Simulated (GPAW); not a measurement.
# N K ELNES/XANES of wurtzite (AlN)₁₋ₓ(ScN)ₓ at x = 0 from DFT, part 2 of 2

Aim: the N K edge in wurtzite (AlN)₁₋ₓ(ScN)ₓ at x = 0, one member of a composition series.

GPAW 26.7.0; X-ray absorption from dipole matrix elements to empty bands, plane-wave PAW PBE.

So far. Step 3 (Ground state of the crystal): The mesh shows a gap of 4.11 eV. The excited electron is kept all the same, so that all members of the series, with or without a gap, are treated alike.

**5. Spectrum with XCH, N atom 2**

The holes are 5.0 Å apart. In GPAW the data set carries the hole's charge, so charge=0 means a charged cell and charge=-1 a neutral one. The excited electron is kept in the cell, where it fills the lowest empty states and screens the hole. After the field has converged, empty bands are computed with the density fixed and the dipole matrix elements are summed.

The absorber has 3 Al at 1.89 Å and 1 Al at 1.90 Å (tetrahedral).

xas.py reads:

```python
import numpy as np
from ase import Atoms
from ase.parallel import parprint, paropen
from gpaw import GPAW, PW, FermiDirac, Mixer, MixerDif, setup_paths
from gpaw.test import gen
setup_paths.insert(0, '.')
gen('N', name='fch1s', xcname='PBE', corehole=(1, 0, 1), write_xml=True)
from gpaw.mpi import world
world.barrier()

atoms = Atoms('AlNAlNAlNAlNAlNAlNAlNAlN',
    cell=[[6.224, 0, 0],
     [0, 5.390142, 0],
     [0, 0, 4.982]],
    scaled_positions=[[0, 0.9999669, 0.0009737],
     [0, 0.3331664, 0.1188775],
     [0, 0.3333383, 0.5009372],
     [0, 0.0000292, 0.6189926],
     [0.2499996, 0.4999702, 0.0009706],
     [0.2500186, 0.833165, 0.1188783],
     [0.2499996, 0.8333349, 0.500934],
     [0.2500187, 0.5000305, 0.6189935],
     [0.5, 0.9999765, 0.0009677],
     [0.5, 0.3331636, 0.1188783],
     [0.5, 0.3333287, 0.5009312],
     [0.5, 0.0000323, 0.6189929],
     [0.7500004, 0.4999702, 0.0009706],
     [0.7499814, 0.833165, 0.1188783],
     [0.7500004, 0.8333349, 0.500934],
     [0.7499813, 0.5000305, 0.6189935]],
    pbc=True)
atoms.calc = calc = GPAW(legacy_gpaw=True, mode=PW(500, force_complex_dtype=True), xc='PBE', setups={1: 'fch1s'},
    kpts={'size': (3, 3, 3), 'gamma': True}, occupations=FermiDirac(0.04),
    charge=-1, mixer=Mixer(0.1, 5, 50), maxiter=150,
    convergence={'density': 0.0001, 'eigenstates': 1e-6}, txt='scf.txt')
energy = atoms.get_potential_energy() + calc.get_reference_energy()
ef = calc.get_fermi_level()
out = dict(energy=energy, fermi=ef, forces=atoms.get_forces().tolist())
parprint(f'all-electron energy {energy:.4f} eV, Fermi level {ef:.4f} eV')
ev = np.array([[calc.get_eigenvalues(k, s) for k in range(len(calc.get_ibz_k_points()))] for s in range(calc.get_number_of_spins())])
out['homo'], out['lumo'], out['counts'] = ev[ev < ef].max(), ev[ev > ef].min(), sorted(set((ev < ef).sum((0, 2)).tolist()))
out['filled'] = (ev[:, 0] < ef).sum(1).tolist()

from ase.units import Ha
from gpaw.xas import dipole_matrix_elements
nb = int(calc.get_number_of_electrons() / 2) + 87
top, nb = nb, nb + 8 + nb // 12
nscf = calc.fixed_density(kpts={'size': (4, 4, 4), 'gamma': True}, nbands=nb,
    convergence={'bands': top, 'eigenstates': 5e-3}, maxiter=60, txt='nscf.txt')
cell = atoms.cell.array
ops = [cell.T @ U.T @ np.linalg.inv(cell.T) for U in nscf.wfs.kd.symmetry.op_scc]
filled = [32]  # bands filled in the ground state, by spin
E = np.arange(-6, 30, 0.1)
fwhm = np.interp(E, [4, 25], [0.9, 3.5])
Y, X, zero, highest = 0, 0, 1e9, 1e9
for spin in range(nscf.get_number_of_spins()):
    wfs = nscf.wfs
    mine = wfs.bd.get_slice()  # this rank's bands
    A = dipole_matrix_elements(wfs.setups[1])
    eps = np.zeros((wfs.kd.nibzkpts, nb))
    d = np.zeros((3, A.shape[1], wfs.kd.nibzkpts, nb), complex)
    for kpt in wfs.kpt_u:
        if kpt.s == spin and 1 in kpt.P_ani:
            eps[kpt.k, mine] = kpt.eps_n * Ha
            d[:, :, kpt.k, mine] = (kpt.weight * wfs.nspins / 2) ** 0.5 * np.inner(A, kpt.P_ani[1])
    world.sum(eps)
    world.sum(d)
    T = np.einsum('amkn,bmkn->abkn', d, d.conj()).real
    T = sum(np.einsum('ai,ijkn,bj->abkn', R, T, R) for R in ops) / len(ops)
    empty = np.ones_like(eps, bool) & (np.arange(nb) >= filled[spin])
    zero, highest = min(zero, eps[empty].min()), min(highest, eps[:, top - 1].min())
    lines = [(eps, T, empty)] if spin == 0 else lines + [(eps, T, empty)]
for eps, T, empty in lines:
    f = np.einsum('aakn->akn', T).reshape(3, -1)
    x = eps.ravel() - zero
    w = np.interp(x, E, fwhm) / 2.35482
    g = np.exp(-0.5 * ((E[:, None] - x) / w) ** 2) / (w * (2 * np.pi) ** 0.5)
    Y = Y + (f * empty.ravel()) @ g.T
    X = X + (f * ~empty.ravel()) @ g.T
out.update(E=E.round(2).tolist(), xas=Y.tolist(), xes=X.tolist(), zero=zero, valid=highest - zero, nk=len(eps), nb=nb)
for i in range(0, len(E), 10):
    parprint(f'{E[i]:7.2f}', *(f'{v:10.3e}' for v in Y[:, i]))
import json
with paropen('out.json', 'w') as f:
    json.dump(out, f)
```

The run is started by

```console
> OMP_NUM_THREADS=1 mpirun -n 4 gpaw python xas.py
```

Numbers of over 12 decimals in the logs are rounded to 6 here.

The log of the run:

```text
Input parameters:
  charge: -1
  convergence: {density: 0.0001,
                eigenstates: 1e-06}
  kpts: {gamma: True,
         size: (3, 3, 3)}
  maxiter: 150
  mixer: {backend: pulay,
          beta: 0.1,
          method: separate,
          nmaxold: 5,
          weight: 50}
  mode: {ecut: 500.0,
         force_complex_dtype: True,
         name: pw}
  occupations: {fixmagmom: False,
                name: fermi-dirac,
                width: 0.04}
  setups: {1: fch1s}
  xc: PBE

Initialize ...

[... PAW data sets ...]

Reference energy: -64260.899534  # eV

Spin-paired calculation

[... convergence settings ...]
Symmetries present (total): 2
  [... symmetry matrices ...]

27 k-points: 3 x 3 x 3 Monkhorst-Pack grid
10 k-points in the irreducible part of the Brillouin zone
       k-points in crystal coordinates                weights
   0:     0.00000000    0.00000000    0.00000000          1/27
   1:     0.00000000    0.00000000    0.33333333          2/27
   2:     0.00000000    0.33333333   -0.33333333          2/27
   3:     0.00000000    0.33333333    0.00000000          2/27
   4:     0.00000000    0.33333333    0.33333333          2/27
   5:     0.33333333    0.00000000    0.00000000          2/27
   6:     0.33333333    0.00000000    0.33333333          4/27
   7:     0.33333333    0.33333333   -0.33333333          4/27
   8:     0.33333333    0.33333333    0.00000000          4/27
   9:     0.33333333    0.33333333    0.33333333          4/27

Wave functions: Plane wave expansion
  Cutoff energy: 500.000 eV
  Number of coefficients (min, max): 4214, 4279
  Pulay-stress correction: 0.000000 eV/Ang^3 (de/decut=0.000000)
  Using FFTW library
  Wavefunction extrapolation:
    Improved wavefunction reuse through dual PAW basis

Occupation numbers: Fermi-Dirac:
  width: 0.0400  # eV

Eigensolver
   Davidson(niter=2)

Densities:
  Coarse grid: 35*28*27 grid
  Fine grid: 70*56*54 grid
  Total Charge: 0.000000

Density mixing:
  Method: separate
  Backend: pulay
  Linear mixing parameter: 0.1
  old densities: 5
  Width of damping distribution: 1.1
  Damping of long wavelength oscillations: 50

[... Hamiltonian set-up ...]
Number of atoms: 16
Number of atomic orbitals: 64
Number of bands in calculation: 43
Number of valence electrons: 65
Bands to converge: occupied

... initialized

Initializing position-dependent things.

Density initialized from atomic densities
Creating initial wave functions:
  43 bands from LCAO basis set

Positions:
   0 Al     0.000000    5.389964    0.004851    ( 0.0000,  0.0000,  0.0000)
   1 N      0.000000    1.795814    0.592248    ( 0.0000,  0.0000,  0.0000)
   2 Al     0.000000    1.796741    2.495669    ( 0.0000,  0.0000,  0.0000)
   3 N      0.000000    0.000157    3.083821    ( 0.0000,  0.0000,  0.0000)
   4 Al     1.555998    2.694910    0.004836    ( 0.0000,  0.0000,  0.0000)
   5 N      1.556116    4.490878    0.592252    ( 0.0000,  0.0000,  0.0000)
   6 Al     1.555998    4.491793    2.495653    ( 0.0000,  0.0000,  0.0000)
[...]
13 N      4.667884    4.490878    0.592252    ( 0.0000,  0.0000,  0.0000)
  14 Al     4.668002    4.491793    2.495653    ( 0.0000,  0.0000,  0.0000)
  15 N      4.667884    2.695235    3.083826    ( 0.0000,  0.0000,  0.0000)

Unit cell:
           periodic     x           y           z      points  spacing
  1. axis:    yes    6.224000    0.000000    0.000000    35     0.1778
  2. axis:    yes    0.000000    5.390142    0.000000    28     0.1925
  3. axis:    yes    0.000000    0.000000    4.982000    27     0.1845

  Lengths:   6.224000   5.390142   4.982000
  Angles:   90.000000  90.000000  90.000000

Effective grid spacing dv^(1/3) = 0.1849

iter:   1  -143.748807
iter:   2  -136.074769   -1.11  -0.61
iter:   3  -127.024953   -0.48  -0.70
iter:   4  -127.051544   -2.14  -1.08
iter:   5  -127.167716   -2.21  -1.18
iter:   6  -127.155329   -1.88  -1.78
iter:   7  -127.072365   -2.47  -1.82
iter:   8  -127.072511   -3.63  -2.41
iter:   9  -127.072011c  -3.43  -2.57
iter:  10  -127.069992c  -4.12  -2.54
iter:  11  -127.070062c  -4.79  -3.13
iter:  12  -127.069940c  -5.11  -3.22
iter:  13  -127.069935c  -6.60c -3.41
iter:  14  -127.069926c  -6.22c -3.50
iter:  15  -127.069927c  -6.85c -4.01c

Converged after 15 iterations.

Dipole moment: (-0.000000, 4.270505, -7.121134) |e|*Ang

Energy contributions relative to reference atoms: (reference = -64260.899534)

Kinetic:       +127.757176
Potential:     -107.826743
External:        +0.000000
XC:            -146.384391
Entropy (-ST):   -0.011602
Local:           -0.610168
SIC:             +0.000000
--------------------------
Free energy:   -127.075728
Extrapolated:  -127.069927

Showing only first 2 kpts
 Kpt  Band  Eigenvalues  Occupancy
  0    30      5.97547    2.00000
  0    31      6.07284    2.00000
  0    32      9.84041    2.00000
  0    33     11.75879    0.00000

  1    30      5.82893    2.00000
  1    31      5.85530    2.00000
  1    32     10.82699    1.99989
[...]
Fermi level: 11.21793

No gap
No difference between direct/indirect transitions

Forces in eV/Ang:
  0 Al    0.00000   -1.18603   -0.50580
  1 N     0.00000   -0.08507    0.37270
  2 Al    0.00000    0.08378    1.11573
  3 N     0.00000    0.39399   -0.08778
  4 Al    1.04039    0.59723   -0.50880
  5 N    -0.35827    0.06067    0.08550
  6 Al    0.23219    0.03181    0.00806
[...]
13 N     0.35827    0.06067    0.08550
 14 Al   -0.23219    0.03181    0.00806
 15 N     0.34199   -0.17735   -0.01055
Scalar-relativistic atomic PBE calculation for N (Nitrogen, Z=7)
Core hole in 1s state (1s occupation: 1.0)
300 radial gridpoints.
|------------------------------------------------|
|------------------------------------------------|
[... the atom generator's iteration count ...]

Energy contributions:
-------------------------
Kinetic:      +38.893141
XC:            -4.740592
Potential:    -73.160590
-------------------------
Total:        -39.008042

state      eigenvalue         ekin         rmax
-----------------------------------------------
1s^1.0 :   -16.784323    23.680985        0.144
2s^2.0 :    -1.344151     3.188451        0.910
2p^3.0 :    -0.921356     2.945085        0.787
-----------------------------------------------
(units: Bohr and Hartree)

Generating PAW setup
Kinetic energy of the core from tauc = 23.696066
Cutoffs:
rc(s)=1.140
rc(p)=1.000
rc(d)=1.090
rc(vbar)=1.120
rc(comp)=1.090
rc(nct)=1.140

Kinetic energy of the core states: 23.680985
Charge: 1.0
Core electrons: 1.0
Valence electrons: 5.0
Pseudo-core charge: 0.003697
Shape function alpha=8.417
Pseudo-electron charge 4.916039
state    eigenvalue         norm
--------------------------------
2s(2) :    -1.344151     1.101188
*s    :    -0.344151
2p(3) :    -0.921356     0.903322
*p    :     0.078644
*d    :     0.000000
--------------------------------

Diagonalizing with gridspacing h=0.050

state   all-electron     PAW
-------------------------------
2s:      -1.344151    -1.345632
2p:      -0.921356    -0.925433
*d:                   -0.065555
*f:                   -0.013847
-------------------------------
all-electron energy -64387.9695 eV, Fermi level 11.2179 eV
[...]
27.00  9.135e-05  9.271e-05  9.374e-05
  28.00  9.928e-05  9.686e-05  9.174e-05
  29.00  9.406e-05  8.945e-05  8.039e-05
```

It took 40 s on 4 MPI ranks of AMD EPYC 9B45 (Zen 5), shared host; peak memory 0.38 GiB; 2.7 min of CPU time.

The N K spectrum, N atom 2, excited-electron core hole (neutral cell) (energy from the bottom of the conduction band, which holds the excited electron; intensity scaled to a mean of 1 over the first 20 eV; polarised curves are means over the symmetry-equivalent atoms):

| E (eV) | isotropic | ε ⊥ c | ε ∥ c |
| --- | --- | --- | --- |
| -2.0 | 0.00 | 0.00 | 0.00 |
| -0.5 | 0.00 | 0.00 | 0.00 |
| 1.0 | 0.21 | 0.20 | 0.22 |
| 2.5 | 1.91 | 1.87 | 1.99 |
| 4.0 | 1.40 | 1.56 | 1.07 |
| 5.5 | 2.01 | 2.03 | 1.98 |
| 7.0 | 1.99 | 1.74 | 2.48 |
| 8.5 | 1.11 | 1.11 | 1.12 |
| 10.0 | 0.59 | 0.72 | 0.31 |
| 11.5 | 0.68 | 0.68 | 0.67 |
| 13.0 | 0.41 | 0.36 | 0.51 |
| 14.5 | 0.46 | 0.45 | 0.48 |
| 16.0 | 0.52 | 0.50 | 0.55 |
| 17.5 | 0.76 | 0.73 | 0.84 |
| 19.0 | 1.05 | 1.09 | 0.98 |
| 20.5 | 1.16 | 1.24 | 1.01 |
| 22.0 | 1.14 | 1.18 | 1.05 |
| 23.5 | 0.90 | 0.85 | 0.99 |

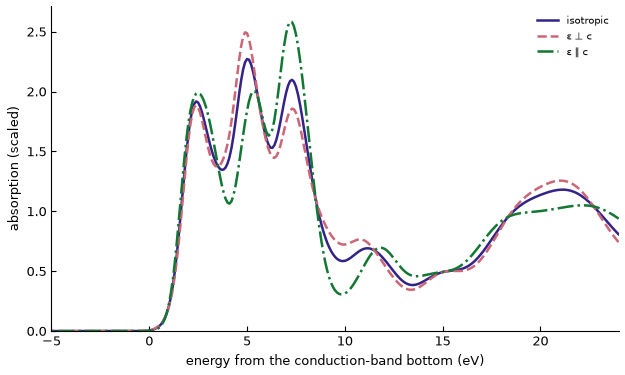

The N K edge, N atom 2, excited-electron core hole (neutral cell): main maxima at 2.4, 5.0 and 7.3 eV.

Main maxima below 23 eV (height): 2.4 eV (1.92), 5.0 eV (2.27), 7.3 eV (2.10), 11.2 eV (0.69) and 21.1 eV (1.18). A K edge sees empty p states on the absorber.

The total-energy difference is 407.25 eV. One term is added: -7.82 eV, since the hole is spin-paired here and a spin-polarised one costs that much less in the free atom (computed apart). The photon energy is then 399.43 eV. The functional leaves an error of a few eV in such absolute values.

**6. Reference energy of the cell**

The absorbing element, whose data set is made anew, changes for the next run, so it gets a reference energy of its own.

scf.py reads:

```python
import numpy as np
from ase import Atoms
from ase.parallel import parprint, paropen
from gpaw import GPAW, PW, FermiDirac, Mixer, MixerDif, setup_paths
from gpaw.test import gen
setup_paths.insert(0, '.')
gen('Al', name='nch1s', xcname='PBE', corehole=(1, 0, 0), write_xml=True)
from gpaw.mpi import world
world.barrier()

atoms = Atoms('AlNAlNAlNAlNAlNAlNAlNAlN',
    cell=[[6.224, 0, 0],
     [0, 5.390142, 0],
     [0, 0, 4.982]],
    scaled_positions=[[0, 0.9999669, 0.0009737],
     [0, 0.3331664, 0.1188775],
     [0, 0.3333383, 0.5009372],
     [0, 0.0000292, 0.6189926],
     [0.2499996, 0.4999702, 0.0009706],
     [0.2500186, 0.833165, 0.1188783],
     [0.2499996, 0.8333349, 0.500934],
     [0.2500187, 0.5000305, 0.6189935],
     [0.5, 0.9999765, 0.0009677],
     [0.5, 0.3331636, 0.1188783],
     [0.5, 0.3333287, 0.5009312],
     [0.5, 0.0000323, 0.6189929],
     [0.7500004, 0.4999702, 0.0009706],
     [0.7499814, 0.833165, 0.1188783],
     [0.7500004, 0.8333349, 0.500934],
     [0.7499813, 0.5000305, 0.6189935]],
    pbc=True)
atoms.calc = calc = GPAW(legacy_gpaw=True, mode=PW(500, force_complex_dtype=True), xc='PBE', setups={0: 'nch1s'},
    kpts={'size': (3, 3, 3), 'gamma': True}, occupations=FermiDirac(0.02),
    charge=0, mixer=Mixer(0.1, 5, 50), maxiter=150,
    convergence={'density': 0.0001, 'eigenstates': 1e-6}, txt='scf.txt')
energy = atoms.get_potential_energy() + calc.get_reference_energy()
ef = calc.get_fermi_level()
out = dict(energy=energy, fermi=ef, forces=atoms.get_forces().tolist())
parprint(f'all-electron energy {energy:.4f} eV, Fermi level {ef:.4f} eV')
ev = np.array([[calc.get_eigenvalues(k, s) for k in range(len(calc.get_ibz_k_points()))] for s in range(calc.get_number_of_spins())])
out['homo'], out['lumo'], out['counts'] = ev[ev < ef].max(), ev[ev > ef].min(), sorted(set((ev < ef).sum((0, 2)).tolist()))
out['filled'] = (ev[:, 0] < ef).sum(1).tolist()
import json
with paropen('out.json', 'w') as f:
    json.dump(out, f)
```

The run is started by

```console
> OMP_NUM_THREADS=1 mpirun -n 4 gpaw python scf.py
```

The log of the run:

```text
Input parameters:
  convergence: {density: 0.0001,
                eigenstates: 1e-06}
  kpts: {gamma: True,
         size: (3, 3, 3)}
  maxiter: 150
  mixer: {backend: pulay,
          beta: 0.1,
          method: separate,
          nmaxold: 5,
          weight: 50}
  mode: {ecut: 500.0,
         force_complex_dtype: True,
         name: pw}
  occupations: {fixmagmom: False,
                name: fermi-dirac,
[...]
--------------------------------
3s(2) :    -0.284901     1.047805
*s    :     0.715099
3p(1) :    -0.099662     0.998886
*p    :     0.900338
*d    :     0.000000
--------------------------------

Diagonalizing with gridspacing h=0.050

state   all-electron     PAW
-------------------------------
3s:      -0.284901    -0.284982
3p:      -0.099662    -0.099717
*d:                    0.026616
*f:                    0.063447
-------------------------------
all-electron energy -64795.2219 eV, Fermi level 7.0111 eV
[key lines of the parts left out:]
Converged after 13 iterations.
Dipole moment: (-0.000000, 4.390632, -6.847451) |e|*Ang
Free energy:   -114.063580
Fermi level: 7.01108
```

The job ended after 7.9 s (4 MPI ranks; peak memory 0.23 GiB).

Reference energy: -64795.222 eV with the cores included.

**7. Spectrum with XCH, Al atom 1**

The holes are 5.0 Å apart. The excited electron is kept in the cell, where it fills the lowest empty states and screens the hole. After the field has converged, empty bands are computed with the density fixed and the dipole matrix elements are summed.

The absorber has 3 N at 1.89 Å and 1 N at 1.90 Å (tetrahedral).

xas.py: that of step 5 with these lines changed.

```diff
@@ -6,3 +6,3 @@
 setup_paths.insert(0, '.')
-gen('N', name='fch1s', xcname='PBE', corehole=(1, 0, 1), write_xml=True)
+gen('Al', name='fch1s', xcname='PBE', corehole=(1, 0, 1), write_xml=True)
 from gpaw.mpi import world
@@ -31,3 +31,3 @@
     pbc=True)
-atoms.calc = calc = GPAW(legacy_gpaw=True, mode=PW(500, force_complex_dtype=True), xc='PBE', setups={1: 'fch1s'},
+atoms.calc = calc = GPAW(legacy_gpaw=True, mode=PW(500, force_complex_dtype=True), xc='PBE', setups={0: 'fch1s'},
     kpts={'size': (3, 3, 3), 'gamma': True}, occupations=FermiDirac(0.04),
@@ -58,3 +58,3 @@
     mine = wfs.bd.get_slice()  # this rank's bands
-    A = dipole_matrix_elements(wfs.setups[1])
+    A = dipole_matrix_elements(wfs.setups[0])
     eps = np.zeros((wfs.kd.nibzkpts, nb))
@@ -62,5 +62,5 @@
     for kpt in wfs.kpt_u:
-        if kpt.s == spin and 1 in kpt.P_ani:
+        if kpt.s == spin and 0 in kpt.P_ani:
             eps[kpt.k, mine] = kpt.eps_n * Ha
-            d[:, :, kpt.k, mine] = (kpt.weight * wfs.nspins / 2) ** 0.5 * np.inner(A, kpt.P_ani[1])
+            d[:, :, kpt.k, mine] = (kpt.weight * wfs.nspins / 2) ** 0.5 * np.inner(A, kpt.P_ani[0])
     world.sum(eps)
```

The run is started by

```console
> OMP_NUM_THREADS=1 mpirun -n 4 gpaw python xas.py
```

The log of the run:

```text
Input parameters:
  charge: -1
  convergence: {density: 0.0001,
                eigenstates: 1e-06}
  kpts: {gamma: True,
         size: (3, 3, 3)}
  maxiter: 150
  mixer: {backend: pulay,
          beta: 0.1,
          method: separate,
          nmaxold: 5,
          weight: 50}
  mode: {ecut: 500.0,
         force_complex_dtype: True,
         name: pw}
  occupations: {fixmagmom: False,
[...]
*p    :     0.565617
*d    :     0.000000
--------------------------------

Diagonalizing with gridspacing h=0.050

state   all-electron     PAW
-------------------------------
3s:      -0.681863    -0.682021
3p:      -0.434383    -0.434559
*d:                   -0.135907
*f:                   -0.021975
-------------------------------
all-electron energy -63221.3278 eV, Fermi level 11.1496 eV
[...]
28.00  5.997e-06  5.892e-06  6.754e-06
  29.00  5.268e-06  5.357e-06  5.126e-06
[key lines of the parts left out:]
Converged after 15 iterations.
Dipole moment: (-0.000000, 4.575716, -7.240461) |e|*Ang
Free energy:   -120.382796
Fermi level: 11.14961
```

The job ended after 40 s (4 MPI ranks; peak memory 0.38 GiB).

The Al K spectrum, Al atom 1, excited-electron core hole (neutral cell) (energy from the bottom of the conduction band, which holds the excited electron; intensity scaled to a mean of 1 over the first 20 eV; polarised curves are means over the symmetry-equivalent atoms):

| E (eV) | isotropic | ε ⊥ c | ε ∥ c |
| --- | --- | --- | --- |
| -2.0 | 0.00 | 0.00 | 0.00 |
| -0.5 | 0.00 | 0.00 | 0.00 |
| 1.0 | 0.77 | 0.71 | 0.89 |
| 2.5 | 1.04 | 0.94 | 1.24 |
| 4.0 | 0.71 | 0.48 | 1.18 |
| 5.5 | 1.39 | 1.25 | 1.67 |
| 7.0 | 2.31 | 3.05 | 0.84 |
| 8.5 | 0.95 | 0.97 | 0.90 |
| 10.0 | 1.04 | 0.84 | 1.45 |
| 11.5 | 0.91 | 0.75 | 1.21 |
| 13.0 | 0.53 | 0.49 | 0.61 |
| 14.5 | 0.61 | 0.58 | 0.67 |
| 16.0 | 0.73 | 0.71 | 0.79 |
| 17.5 | 1.07 | 1.12 | 0.97 |
| 19.0 | 1.03 | 1.16 | 0.76 |
| 20.5 | 0.70 | 0.77 | 0.57 |
| 22.0 | 0.48 | 0.50 | 0.44 |
| 23.5 | 0.42 | 0.41 | 0.44 |

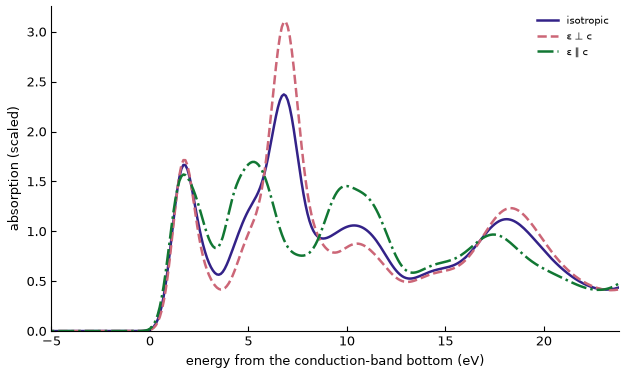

The Al K edge, Al atom 1, excited-electron core hole (neutral cell): main maxima at 1.7, 6.8 and 18.1 eV.

Main maxima below 23 eV (height): 1.7 eV (1.67), 6.8 eV (2.37), 10.4 eV (1.06) and 18.1 eV (1.12). 

The total-energy difference is 1573.89 eV. One term is added: -13.99 eV, since the hole is spin-paired here and a spin-polarised one costs that much less in the free atom (computed apart). The photon energy is then 1559.90 eV. The tabulated edge of the element is 1559 eV. The functional leaves an error of a few eV in such absolute values.

**8. Summary of results**

```
absorber and edge                               : N K, atom 2 of the ground-state input (counted from 1)
surroundings                                    : 3 Al at 1.89 Å and 1 Al at 1.90 Å (tetrahedral)
highest intensity below 16 eV                   : 5.0 eV above the zero, height 2.27
photon energy of the zero, with the added terms : 399.4 eV (raw 407.3 eV; uncertain by a few eV)
```

**Reading.** The N K edge of atom 2, with 3 Al at 1.89 Å and 1 Al at 1.90 Å (tetrahedral), has its highest intensity of the first 16 eV at 5.0 eV above the zero, near 404 eV in photon energy (uncertain by a few eV), 2.3 times the mean level of the first 20 eV (Gaussian full width 0.9 eV up to 4 eV, rising linearly to 3.5 eV at 25 eV). At the N K edge of atom 2 polarisation matters most near 4.6 eV, where the curves differ by 0.9 on this scale. The holes are only 5.0 Å apart, so the shape is probably not converged with cell size; no larger cell was run here. The mesh is coarse (0.32 Å⁻¹ between points), so small maxima may be mesh ripples.

[Banner, clock and machine lines of the logs are left out without a mark of their own.]

[Logs are printed without paths, hosts, clocks, repeated set-up lines and the standing remarks that a program may print on its own settings, such as how far it seeks lower states.]

[Hosts, paths, dates, database ids (printed as entryN), source tags and the programs' standing remarks are cut or masked in the printed files.]

[Lists of maxima count a maximum above −3 eV only where it reaches 4 % of the highest in the window and stands out from its surroundings by 2 % of it (1.5 % where it reaches 55 %); shoulders and weaker maxima are passed over, and of the rest the first, up to two pre-edge ones and the few strongest are named.]
